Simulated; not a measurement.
## BNH3F: molecular dynamics (part 1 of 4)

BNH3F, computed with RKS r2SCANh-D4/def2-SVP.

It belongs to a series of runs on one base structure; here: dynamics from the start.

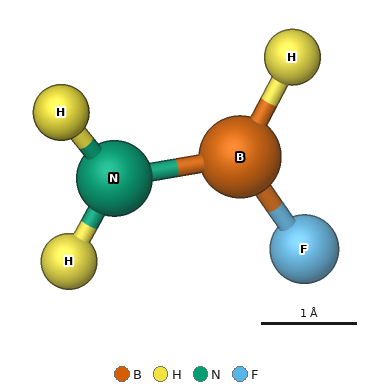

**Figure 1.** The input geometry (ball-and-stick view, seen at a tilt). Bond lengths as drawn: B–F 1.34 Å, B–H 1.21 Å, B–N 1.39 Å and H–N 1.01 Å.

**The input**
```yaml
crystal:
  periodic: [false, false, false]
  atoms:
    - { symbol: B, position_ang: [0.069975, -0.021196, -0.036103] }
    - { symbol: H, position_ang: [-0.045889, -0.606218, 1.012467] }
    - { symbol: "N", position_ang: [1.273258, -0.005175, -0.737184] }
    - { symbol: H, position_ang: [2.102041, -0.477036, -0.408008] }
    - { symbol: H, position_ang: [1.38746, 0.480427, -1.617496] }
    - { symbol: F, position_ang: [-0.985045, 0.629198, -0.538676] }
basis:
  gaussian: { orbitals: def2-SVP }
hamiltonian:
  xc: r2scanh
  dispersion: d4
md:
  timestep: 0.25
  n_steps: 150
  ensemble: nve_milne
  temperature: 300.0
  initial_velocities: maxwell_boltzmann
  seed: 507564
```

Run as:
```bash
dft run input.yaml --threads 1 --pin off --max-ram 2048MiB --backend cpu --events-out ev --progress --plain --runs-dir out
```

**Log**
```
Engine: dft, aarch64-unknown-linux-gnu
Functional definition: r2SCANh
  parameter a = 0.1
  parameter k0 = 0.174
  parameter k1 = 0.065
  parameter a1 = 4.9479
  exchange = (1 - a)*r2scan_x(k0 = k0, k1 = k1, a1 = a1) + a*exact_x
  correlation = r2scan_c
626 factors; integrals over basis functions are off by at most 2.4e-4 eV
mean field evaluation 1: about -4923.3886 eV, gradient 5.1e1 eV
mean field evaluation 2: about -4918.4940 eV, gradient 6.8e1 eV
mean field evaluation 4: about -4928.2320 eV, gradient 2.9e0 eV
mean field evaluation 8: about -4928.2480 eV, gradient 1.3e-2 eV
mean field -4928.24796096 eV, -181.1097720788 hartree, gradient 4.8e-5 eV, S^2 0.000000; 0 other end points of the search recorded, 0 dependent functions left out
the calculation of the forces begins
reference -4928.24796797 eV, -181.1097723364 hartree; 12, 12 occupied and 45, 45 virtual orbitals, 626 factors
md step     0: t =     0.00 fs  T =   300.0 K  F+E_penalty+E_count = -4928.26122507 eV  E_kin = 0.155112 eV  conserved = -4928.10611308 eV  (22 SCF iters)
these checks for a lower state are left out or cut short: starts, cluster_reference, orbital_swaps, neighbouring_geometries, increment
626 factors; integrals over basis functions are off by at most 2.4e-4 eV
mean field evaluation 16: about -4928.2476 eV, gradient 4.2e-4 eV
mean field -4928.24762227 eV, -181.1097596322 hartree, gradient 1.0e-5 eV, S^2 0.000000; 0 other end points of the search recorded, 0 dependent functions left out
the calculation of the forces begins
reference -4928.24762928 eV, -181.1097598898 hartree; 12, 12 occupied and 45, 45 virtual orbitals, 626 factors
md step     1: t =     0.25 fs  T =   299.3 K  F+E_penalty+E_count = -4928.26088306 eV  E_kin = 0.154769 eV  conserved = -4928.10611424 eV  (22 SCF iters)
[... from here on the SCF iterations and repeated set-up lines of each step are left out, up to the last step ...]
md step     2: t =     0.50 fs  T =   297.1 K  F+E_penalty+E_count = -4928.25974305 eV  E_kin = 0.153631 eV  conserved = -4928.10611168 eV  (22 SCF iters)
md step     3: t =     0.75 fs  T =   293.5 K  F+E_penalty+E_count = -4928.25785250 eV  E_kin = 0.151740 eV  conserved = -4928.10611260 eV  (22 SCF iters)
md step     4: t =     1.00 fs  T =   288.6 K  F+E_penalty+E_count = -4928.25531013 eV  E_kin = 0.149198 eV  conserved = -4928.10611188 eV  (21 SCF iters)
md step     5: t =     1.25 fs  T =   282.7 K  F+E_penalty+E_count = -4928.25225687 eV  E_kin = 0.146145 eV  conserved = -4928.10611172 eV  (21 SCF iters)
md step     6: t =     1.50 fs  T =   276.1 K  F+E_penalty+E_count = -4928.24886181 eV  E_kin = 0.142749 eV  conserved = -4928.10611246 eV  (22 SCF iters)
md step     7: t =     1.75 fs  T =   269.2 K  F+E_penalty+E_count = -4928.24530494 eV  E_kin = 0.139193 eV  conserved = -4928.10611205 eV  (22 SCF iters)
md step     8: t =     2.00 fs  T =   262.4 K  F+E_penalty+E_count = -4928.24176023 eV  E_kin = 0.135648 eV  conserved = -4928.10611197 eV  (22 SCF iters)
md step     9: t =     2.25 fs  T =   255.8 K  F+E_penalty+E_count = -4928.23837884 eV  E_kin = 0.132267 eV  conserved = -4928.10611221 eV  (21 SCF iters)
md step    10: t =     2.50 fs  T =   249.8 K  F+E_penalty+E_count = -4928.23527495 eV  E_kin = 0.129163 eV  conserved = -4928.10611222 eV  (22 SCF iters)
md step    11: t =     2.75 fs  T =   244.5 K  F+E_penalty+E_count = -4928.23251738 eV  E_kin = 0.126405 eV  conserved = -4928.10611220 eV  (21 SCF iters)
md step    12: t =     3.00 fs  T =   239.9 K  F+E_penalty+E_count = -4928.23012511 eV  E_kin = 0.124013 eV  conserved = -4928.10611187 eV  (20 SCF iters)
md step    13: t =     3.25 fs  T =   235.9 K  F+E_penalty+E_count = -4928.22806773 eV  E_kin = 0.121955 eV  conserved = -4928.10611233 eV  (21 SCF iters)
md step    14: t =     3.50 fs  T =   232.4 K  F+E_penalty+E_count = -4928.22627259 eV  E_kin = 0.120160 eV  conserved = -4928.10611236 eV  (22 SCF iters)
md step    15: t =     3.75 fs  T =   229.2 K  F+E_penalty+E_count = -4928.22463451 eV  E_kin = 0.118523 eV  conserved = -4928.10611150 eV  (22 SCF iters)
md step    16: t =     4.00 fs  T =   226.1 K  F+E_penalty+E_count = -4928.22302845 eV  E_kin = 0.116916 eV  conserved = -4928.10611237 eV  (22 SCF iters)
md step    17: t =     4.25 fs  T =   222.8 K  F+E_penalty+E_count = -4928.22132493 eV  E_kin = 0.115212 eV  conserved = -4928.10611245 eV  (22 SCF iters)
md step    18: t =     4.50 fs  T =   219.1 K  F+E_penalty+E_count = -4928.21940422 eV  E_kin = 0.113293 eV  conserved = -4928.10611122 eV  (22 SCF iters)
md step    19: t =     4.75 fs  T =   214.8 K  F+E_penalty+E_count = -4928.21716943 eV  E_kin = 0.111057 eV  conserved = -4928.10611237 eV  (22 SCF iters)
md step    20: t =     5.00 fs  T =   209.7 K  F+E_penalty+E_count = -4928.21455741 eV  E_kin = 0.108445 eV  conserved = -4928.10611241 eV  (22 SCF iters)
md step    21: t =     5.25 fs  T =   203.9 K  F+E_penalty+E_count = -4928.21154553 eV  E_kin = 0.105434 eV  conserved = -4928.10611105 eV  (22 SCF iters)
md step    22: t =     5.50 fs  T =   197.4 K  F+E_penalty+E_count = -4928.20815372 eV  E_kin = 0.102041 eV  conserved = -4928.10611229 eV  (22 SCF iters)
md step    23: t =     5.75 fs  T =   190.2 K  F+E_penalty+E_count = -4928.20444220 eV  E_kin = 0.098330 eV  conserved = -4928.10611240 eV  (22 SCF iters)
md step    24: t =     6.00 fs  T =   182.6 K  F+E_penalty+E_count = -4928.20050413 eV  E_kin = 0.094393 eV  conserved = -4928.10611114 eV  (22 SCF iters)
md step    25: t =     6.25 fs  T =   174.7 K  F+E_penalty+E_count = -4928.19645486 eV  E_kin = 0.090343 eV  conserved = -4928.10611225 eV  (22 SCF iters)
md step    26: t =     6.50 fs  T =   166.9 K  F+E_penalty+E_count = -4928.19241767 eV  E_kin = 0.086305 eV  conserved = -4928.10611235 eV  (21 SCF iters)
md step    27: t =     6.75 fs  T =   159.4 K  F+E_penalty+E_count = -4928.18850908 eV  E_kin = 0.082398 eV  conserved = -4928.10611138 eV  (21 SCF iters)
md step    28: t =     7.00 fs  T =   152.2 K  F+E_penalty+E_count = -4928.18482548 eV  E_kin = 0.078713 eV  conserved = -4928.10611219 eV  (21 SCF iters)
md step    29: t =     7.25 fs  T =   145.7 K  F+E_penalty+E_count = -4928.18143134 eV  E_kin = 0.075319 eV  conserved = -4928.10611224 eV  (21 SCF iters)
md step    30: t =     7.50 fs  T =   139.7 K  F+E_penalty+E_count = -4928.17835305 eV  E_kin = 0.072241 eV  conserved = -4928.10611166 eV  (21 SCF iters)
md step    31: t =     7.75 fs  T =   134.4 K  F+E_penalty+E_count = -4928.17557834 eV  E_kin = 0.069466 eV  conserved = -4928.10611206 eV  (21 SCF iters)
md step    32: t =     8.00 fs  T =   129.5 K  F+E_penalty+E_count = -4928.17305998 eV  E_kin = 0.066948 eV  conserved = -4928.10611208 eV  (20 SCF iters)
md step    33: t =     8.25 fs  T =   125.0 K  F+E_penalty+E_count = -4928.17072570 eV  E_kin = 0.064614 eV  conserved = -4928.10611187 eV  (21 SCF iters)
md step    34: t =     8.50 fs  T =   120.6 K  F+E_penalty+E_count = -4928.16849132 eV  E_kin = 0.062379 eV  conserved = -4928.10611191 eV  (21 SCF iters)
md step    35: t =     8.75 fs  T =   116.4 K  F+E_penalty+E_count = -4928.16627433 eV  E_kin = 0.060162 eV  conserved = -4928.10611192 eV  (21 SCF iters)
md step    36: t =     9.00 fs  T =   112.0 K  F+E_penalty+E_count = -4928.16400776 eV  E_kin = 0.057896 eV  conserved = -4928.10611199 eV  (21 SCF iters)
md step    37: t =     9.25 fs  T =   107.4 K  F+E_penalty+E_count = -4928.16165105 eV  E_kin = 0.055539 eV  conserved = -4928.10611183 eV  (21 SCF iters)
md step    38: t =     9.50 fs  T =   102.7 K  F+E_penalty+E_count = -4928.15919615 eV  E_kin = 0.053084 eV  conserved = -4928.10611185 eV  (21 SCF iters)
md step    39: t =     9.75 fs  T =    97.8 K  F+E_penalty+E_count = -4928.15666933 eV  E_kin = 0.050557 eV  conserved = -4928.10611204 eV  (20 SCF iters)
md step    40: t =    10.00 fs  T =    92.9 K  F+E_penalty+E_count = -4928.15412739 eV  E_kin = 0.048016 eV  conserved = -4928.10611185 eV  (21 SCF iters)
md step    41: t =    10.25 fs  T =    88.1 K  F+E_penalty+E_count = -4928.15164974 eV  E_kin = 0.045538 eV  conserved = -4928.10611186 eV  (22 SCF iters)
md step    42: t =    10.50 fs  T =    83.6 K  F+E_penalty+E_count = -4928.14932729 eV  E_kin = 0.043215 eV  conserved = -4928.10611198 eV  (20 SCF iters)
md step    43: t =    10.75 fs  T =    79.6 K  F+E_penalty+E_count = -4928.14724930 eV  E_kin = 0.041137 eV  conserved = -4928.10611192 eV  (21 SCF iters)
md step    44: t =    11.00 fs  T =    76.2 K  F+E_penalty+E_count = -4928.14549130 eV  E_kin = 0.039379 eV  conserved = -4928.10611195 eV  (21 SCF iters)
md step    45: t =    11.25 fs  T =    73.5 K  F+E_penalty+E_count = -4928.14410420 eV  E_kin = 0.037992 eV  conserved = -4928.10611185 eV  (21 SCF iters)
md step    46: t =    11.50 fs  T =    71.6 K  F+E_penalty+E_count = -4928.14310647 eV  E_kin = 0.036994 eV  conserved = -4928.10611203 eV  (21 SCF iters)
md step    47: t =    11.75 fs  T =    70.3 K  F+E_penalty+E_count = -4928.14248128 eV  E_kin = 0.036369 eV  conserved = -4928.10611203 eV  (21 SCF iters)
md step    48: t =    12.00 fs  T =    69.8 K  F+E_penalty+E_count = -4928.14217719 eV  E_kin = 0.036066 eV  conserved = -4928.10611164 eV  (21 SCF iters)
md step    49: t =    12.25 fs  T =    69.6 K  F+E_penalty+E_count = -4928.14211317 eV  E_kin = 0.036001 eV  conserved = -4928.10611210 eV  (20 SCF iters)
md step    50: t =    12.50 fs  T =    69.8 K  F+E_penalty+E_count = -4928.14218785 eV  E_kin = 0.036076 eV  conserved = -4928.10611207 eV  (21 SCF iters)
md step    51: t =    12.75 fs  T =    70.0 K  F+E_penalty+E_count = -4928.14229044 eV  E_kin = 0.036179 eV  conserved = -4928.10611143 eV  (22 SCF iters)
md step    52: t =    13.00 fs  T =    70.0 K  F+E_penalty+E_count = -4928.14231305 eV  E_kin = 0.036201 eV  conserved = -4928.10611214 eV  (22 SCF iters)
md step    53: t =    13.25 fs  T =    69.7 K  F+E_penalty+E_count = -4928.14216334 eV  E_kin = 0.036051 eV  conserved = -4928.10611209 eV  (22 SCF iters)
md step    54: t =    13.50 fs  T =    69.0 K  F+E_penalty+E_count = -4928.14177512 eV  E_kin = 0.035664 eV  conserved = -4928.10611132 eV  (21 SCF iters)
md step    55: t =    13.75 fs  T =    67.7 K  F+E_penalty+E_count = -4928.14111670 eV  E_kin = 0.035005 eV  conserved = -4928.10611214 eV  (22 SCF iters)
md step    56: t =    14.00 fs  T =    65.9 K  F+E_penalty+E_count = -4928.14019581 eV  E_kin = 0.034084 eV  conserved = -4928.10611209 eV  (22 SCF iters)
md step    57: t =    14.25 fs  T =    63.7 K  F+E_penalty+E_count = -4928.13906013 eV  E_kin = 0.032949 eV  conserved = -4928.10611137 eV  (21 SCF iters)
md step    58: t =    14.50 fs  T =    61.3 K  F+E_penalty+E_count = -4928.13779397 eV  E_kin = 0.031682 eV  conserved = -4928.10611217 eV  (22 SCF iters)
md step    59: t =    14.75 fs  T =    58.8 K  F+E_penalty+E_count = -4928.13650990 eV  E_kin = 0.030398 eV  conserved = -4928.10611213 eV  (22 SCF iters)
md step    60: t =    15.00 fs  T =    56.5 K  F+E_penalty+E_count = -4928.13533736 eV  E_kin = 0.029226 eV  conserved = -4928.10611145 eV  (22 SCF iters)
md step    61: t =    15.25 fs  T =    54.7 K  F+E_penalty+E_count = -4928.13440924 eV  E_kin = 0.028297 eV  conserved = -4928.10611196 eV  (21 SCF iters)
md step    62: t =    15.50 fs  T =    53.6 K  F+E_penalty+E_count = -4928.13384501 eV  E_kin = 0.027733 eV  conserved = -4928.10611196 eV  (23 SCF iters)
md step    63: t =    15.75 fs  T =    53.4 K  F+E_penalty+E_count = -4928.13373676 eV  E_kin = 0.027625 eV  conserved = -4928.10611176 eV  (21 SCF iters)
md step    64: t =    16.00 fs  T =    54.2 K  F+E_penalty+E_count = -4928.13413716 eV  E_kin = 0.028025 eV  conserved = -4928.10611187 eV  (20 SCF iters)
md step    65: t =    16.25 fs  T =    56.0 K  F+E_penalty+E_count = -4928.13505045 eV  E_kin = 0.028939 eV  conserved = -4928.10611187 eV  (22 SCF iters)
md step    66: t =    16.50 fs  T =    58.6 K  F+E_penalty+E_count = -4928.13643021 eV  E_kin = 0.030318 eV  conserved = -4928.10611202 eV  (22 SCF iters)
md step    67: t =    16.75 fs  T =    62.0 K  F+E_penalty+E_count = -4928.13818308 eV  E_kin = 0.032071 eV  conserved = -4928.10611169 eV  (22 SCF iters)
md step    68: t =    17.00 fs  T =    65.9 K  F+E_penalty+E_count = -4928.14017725 eV  E_kin = 0.034066 eV  conserved = -4928.10611172 eV  (22 SCF iters)
md step    69: t =    17.25 fs  T =    69.9 K  F+E_penalty+E_count = -4928.14225720 eV  E_kin = 0.036145 eV  conserved = -4928.10611219 eV  (21 SCF iters)
md step    70: t =    17.50 fs  T =    73.8 K  F+E_penalty+E_count = -4928.14426105 eV  E_kin = 0.038150 eV  conserved = -4928.10611149 eV  (21 SCF iters)
md step    71: t =    17.75 fs  T =    77.2 K  F+E_penalty+E_count = -4928.14603822 eV  E_kin = 0.039927 eV  conserved = -4928.10611157 eV  (22 SCF iters)
md step    72: t =    18.00 fs  T =    80.0 K  F+E_penalty+E_count = -4928.14746660 eV  E_kin = 0.041354 eV  conserved = -4928.10611227 eV  (22 SCF iters)
md step    73: t =    18.25 fs  T =    81.9 K  F+E_penalty+E_count = -4928.14846589 eV  E_kin = 0.042355 eV  conserved = -4928.10611138 eV  (21 SCF iters)
md step    74: t =    18.50 fs  T =    83.0 K  F+E_penalty+E_count = -4928.14900557 eV  E_kin = 0.042894 eV  conserved = -4928.10611155 eV  (22 SCF iters)
md step    75: t =    18.75 fs  T =    83.2 K  F+E_penalty+E_count = -4928.14910732 eV  E_kin = 0.042995 eV  conserved = -4928.10611235 eV  (22 SCF iters)
md step    76: t =    19.00 fs  T =    82.6 K  F+E_penalty+E_count = -4928.14884127 eV  E_kin = 0.042730 eV  conserved = -4928.10611142 eV  (21 SCF iters)
md step    77: t =    19.25 fs  T =    81.6 K  F+E_penalty+E_count = -4928.14831701 eV  E_kin = 0.042205 eV  conserved = -4928.10611155 eV  (21 SCF iters)
md step    78: t =    19.50 fs  T =    80.4 K  F+E_penalty+E_count = -4928.14767012 eV  E_kin = 0.041558 eV  conserved = -4928.10611228 eV  (21 SCF iters)
md step    79: t =    19.75 fs  T =    79.2 K  F+E_penalty+E_count = -4928.14704651 eV  E_kin = 0.040935 eV  conserved = -4928.10611157 eV  (21 SCF iters)
md step    80: t =    20.00 fs  T =    78.3 K  F+E_penalty+E_count = -4928.14658684 eV  E_kin = 0.040475 eV  conserved = -4928.10611164 eV  (21 SCF iters)
md step    81: t =    20.25 fs  T =    77.9 K  F+E_penalty+E_count = -4928.14641174 eV  E_kin = 0.040300 eV  conserved = -4928.10611216 eV  (21 SCF iters)
md step    82: t =    20.50 fs  T =    78.3 K  F+E_penalty+E_count = -4928.14661014 eV  E_kin = 0.040498 eV  conserved = -4928.10611172 eV  (21 SCF iters)
md step    83: t =    20.75 fs  T =    79.5 K  F+E_penalty+E_count = -4928.14723265 eV  E_kin = 0.041121 eV  conserved = -4928.10611170 eV  (21 SCF iters)
md step    84: t =    21.00 fs  T =    81.6 K  F+E_penalty+E_count = -4928.14828873 eV  E_kin = 0.042177 eV  conserved = -4928.10611200 eV  (23 SCF iters)
md step    85: t =    21.25 fs  T =    84.4 K  F+E_penalty+E_count = -4928.14974873 eV  E_kin = 0.043637 eV  conserved = -4928.10611187 eV  (20 SCF iters)
md step    86: t =    21.50 fs  T =    87.9 K  F+E_penalty+E_count = -4928.15155099 eV  E_kin = 0.045439 eV  conserved = -4928.10611174 eV  (20 SCF iters)
md step    87: t =    21.75 fs  T =    91.9 K  F+E_penalty+E_count = -4928.15361096 eV  E_kin = 0.047499 eV  conserved = -4928.10611180 eV  (21 SCF iters)
md step    88: t =    22.00 fs  T =    96.2 K  F+E_penalty+E_count = -4928.15583260 eV  E_kin = 0.049721 eV  conserved = -4928.10611192 eV  (21 SCF iters)
md step    89: t =    22.25 fs  T =   100.6 K  F+E_penalty+E_count = -4928.15812081 eV  E_kin = 0.052009 eV  conserved = -4928.10611171 eV  (21 SCF iters)
md step    90: t =    22.50 fs  T =   105.0 K  F+E_penalty+E_count = -4928.16039235 eV  E_kin = 0.054281 eV  conserved = -4928.10611168 eV  (21 SCF iters)
md step    91: t =    22.75 fs  T =   109.2 K  F+E_penalty+E_count = -4928.16258532 eV  E_kin = 0.056473 eV  conserved = -4928.10611191 eV  (21 SCF iters)
md step    92: t =    23.00 fs  T =   113.2 K  F+E_penalty+E_count = -4928.16466559 eV  E_kin = 0.058554 eV  conserved = -4928.10611168 eV  (21 SCF iters)
md step    93: t =    23.25 fs  T =   117.0 K  F+E_penalty+E_count = -4928.16662963 eV  E_kin = 0.060518 eV  conserved = -4928.10611171 eV  (21 SCF iters)
md step    94: t =    23.50 fs  T =   120.7 K  F+E_penalty+E_count = -4928.16850371 eV  E_kin = 0.062392 eV  conserved = -4928.10611186 eV  (21 SCF iters)
md step    95: t =    23.75 fs  T =   124.2 K  F+E_penalty+E_count = -4928.17033877 eV  E_kin = 0.064227 eV  conserved = -4928.10611165 eV  (21 SCF iters)
md step    96: t =    24.00 fs  T =   127.8 K  F+E_penalty+E_count = -4928.17220225 eV  E_kin = 0.066090 eV  conserved = -4928.10611189 eV  (21 SCF iters)
md step    97: t =    24.25 fs  T =   131.6 K  F+E_penalty+E_count = -4928.17416769 eV  E_kin = 0.068056 eV  conserved = -4928.10611177 eV  (21 SCF iters)
md step    98: t =    24.50 fs  T =   135.8 K  F+E_penalty+E_count = -4928.17630220 eV  E_kin = 0.070191 eV  conserved = -4928.10611162 eV  (20 SCF iters)
md step    99: t =    24.75 fs  T =   140.3 K  F+E_penalty+E_count = -4928.17865521 eV  E_kin = 0.072543 eV  conserved = -4928.10611215 eV  (20 SCF iters)
md step   100: t =    25.00 fs  T =   145.3 K  F+E_penalty+E_count = -4928.18124926 eV  E_kin = 0.075138 eV  conserved = -4928.10611164 eV  (21 SCF iters)
md step   101: t =    25.25 fs  T =   150.8 K  F+E_penalty+E_count = -4928.18407329 eV  E_kin = 0.077962 eV  conserved = -4928.10611157 eV  (21 SCF iters)
md step   102: t =    25.50 fs  T =   156.6 K  F+E_penalty+E_count = -4928.18708190 eV  E_kin = 0.080970 eV  conserved = -4928.10611239 eV  (21 SCF iters)
md step   103: t =    25.75 fs  T =   162.6 K  F+E_penalty+E_count = -4928.19019926 eV  E_kin = 0.084088 eV  conserved = -4928.10611143 eV  (22 SCF iters)
md step   104: t =    26.00 fs  T =   168.7 K  F+E_penalty+E_count = -4928.19332726 eV  E_kin = 0.087216 eV  conserved = -4928.10611144 eV  (21 SCF iters)
md step   105: t =    26.25 fs  T =   174.5 K  F+E_penalty+E_count = -4928.19635810 eV  E_kin = 0.090246 eV  conserved = -4928.10611247 eV  (22 SCF iters)
md step   106: t =    26.50 fs  T =   180.0 K  F+E_penalty+E_count = -4928.19918876 eV  E_kin = 0.093077 eV  conserved = -4928.10611128 eV  (23 SCF iters)
md step   107: t =    26.75 fs  T =   184.9 K  F+E_penalty+E_count = -4928.20173478 eV  E_kin = 0.095623 eV  conserved = -4928.10611138 eV  (21 SCF iters)
md step   108: t =    27.00 fs  T =   189.2 K  F+E_penalty+E_count = -4928.20394271 eV  E_kin = 0.097830 eV  conserved = -4928.10611253 eV  (22 SCF iters)
md step   109: t =    27.25 fs  T =   192.8 K  F+E_penalty+E_count = -4928.20579810 eV  E_kin = 0.099687 eV  conserved = -4928.10611129 eV  (22 SCF iters)
md step   110: t =    27.50 fs  T =   195.8 K  F+E_penalty+E_count = -4928.20732851 eV  E_kin = 0.101217 eV  conserved = -4928.10611141 eV  (22 SCF iters)
md step   111: t =    27.75 fs  T =   198.2 K  F+E_penalty+E_count = -4928.20860094 eV  E_kin = 0.102488 eV  conserved = -4928.10611249 eV  (22 SCF iters)
md step   112: t =    28.00 fs  T =   200.4 K  F+E_penalty+E_count = -4928.20971359 eV  E_kin = 0.103602 eV  conserved = -4928.10611160 eV  (22 SCF iters)
md step   113: t =    28.25 fs  T =   202.4 K  F+E_penalty+E_count = -4928.21078352 eV  E_kin = 0.104672 eV  conserved = -4928.10611167 eV  (22 SCF iters)
md step   114: t =    28.50 fs  T =   204.7 K  F+E_penalty+E_count = -4928.21193225 eV  E_kin = 0.105820 eV  conserved = -4928.10611251 eV  (20 SCF iters)
md step   115: t =    28.75 fs  T =   207.3 K  F+E_penalty+E_count = -4928.21326914 eV  E_kin = 0.107157 eV  conserved = -4928.10611186 eV  (20 SCF iters)
md step   116: t =    29.00 fs  T =   210.4 K  F+E_penalty+E_count = -4928.21487802 eV  E_kin = 0.108766 eV  conserved = -4928.10611179 eV  (21 SCF iters)
md step   117: t =    29.25 fs  T =   214.1 K  F+E_penalty+E_count = -4928.21680534 eV  E_kin = 0.110693 eV  conserved = -4928.10611224 eV  (20 SCF iters)
md step   118: t =    29.50 fs  T =   218.4 K  F+E_penalty+E_count = -4928.21905316 eV  E_kin = 0.112941 eV  conserved = -4928.10611211 eV  (22 SCF iters)
md step   119: t =    29.75 fs  T =   223.3 K  F+E_penalty+E_count = -4928.22157860 eV  E_kin = 0.115467 eV  conserved = -4928.10611185 eV  (22 SCF iters)
md step   120: t =    30.00 fs  T =   228.6 K  F+E_penalty+E_count = -4928.22429692 eV  E_kin = 0.118185 eV  conserved = -4928.10611194 eV  (21 SCF iters)
md step   121: t =    30.25 fs  T =   234.0 K  F+E_penalty+E_count = -4928.22708963 eV  E_kin = 0.120977 eV  conserved = -4928.10611235 eV  (22 SCF iters)
md step   122: t =    30.50 fs  T =   239.3 K  F+E_penalty+E_count = -4928.22981778 eV  E_kin = 0.123706 eV  conserved = -4928.10611190 eV  (22 SCF iters)
md step   123: t =    30.75 fs  T =   244.1 K  F+E_penalty+E_count = -4928.23233522 eV  E_kin = 0.126224 eV  conserved = -4928.10611160 eV  (22 SCF iters)
md step   124: t =    31.00 fs  T =   248.3 K  F+E_penalty+E_count = -4928.23450341 eV  E_kin = 0.128391 eV  conserved = -4928.10611241 eV  (21 SCF iters)
```

Timing: the r2SCANh-D4/def2-SVP dynamics run behind this (6 atoms in its input) took 4.9 min (wall time) on one thread of Arm Neoverse V1, with a peak memory of 0.11 GiB. The host was shared, so the time is rough. The program was a development build.
